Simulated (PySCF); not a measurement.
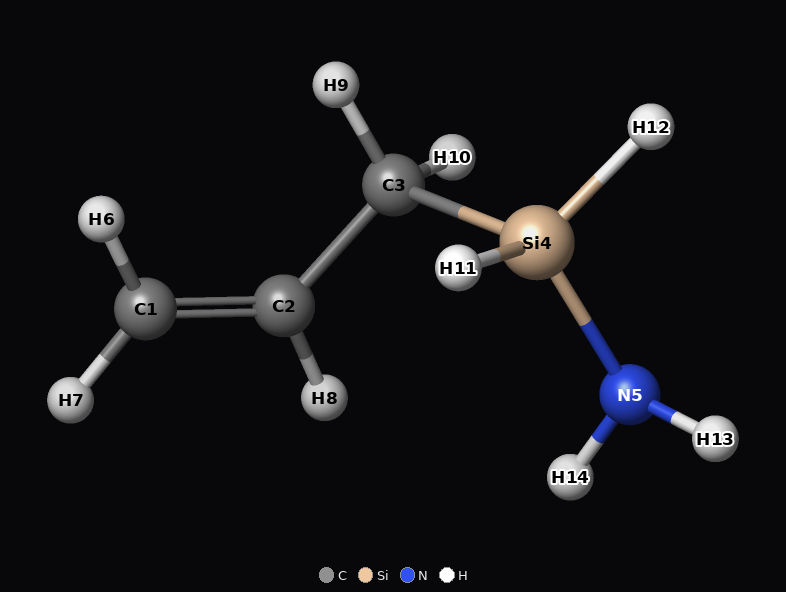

Computed geometry: GFN2-xTB optimisation. No frequency run is at hand to confirm it as a minimum. Properties computed with B3LYP/pcJ-1 indirect spin-spin coupling, non-relativistic, gas phase (PySCF 2.14.0). Isotopes: 13C, 1H, 15N, 29Si.

Give the spin–spin coupling constants of these pairs, with the number of bonds between them: Si4/H11, N5/H14, Si4/H13, Si4/H14, Si4/H10, C1/Si4.

```
    pair  bonds apart  J (Hz)
Si4, H11            1  −217.4
 N5, H14            1   −76.2
Si4, H13            2    −1.4
Si4, H14            2    −0.8
Si4, H10            2     9.9
 C1, Si4            3    −5.5
```

The geometry is semi-empirical. Around Si such bond lengths and angles can be off by a tenth of an ångström or more and by several degrees, and values that hang on the shape move with them.

Run time: the B3LYP/pcJ-1 indirect spin-spin coupling run behind this (14 atoms in its input) took 1.7 min on one thread of Intel Xeon at 2.5 GHz, with a peak memory of 0.92 GiB. The host was shared, so the time is rough.
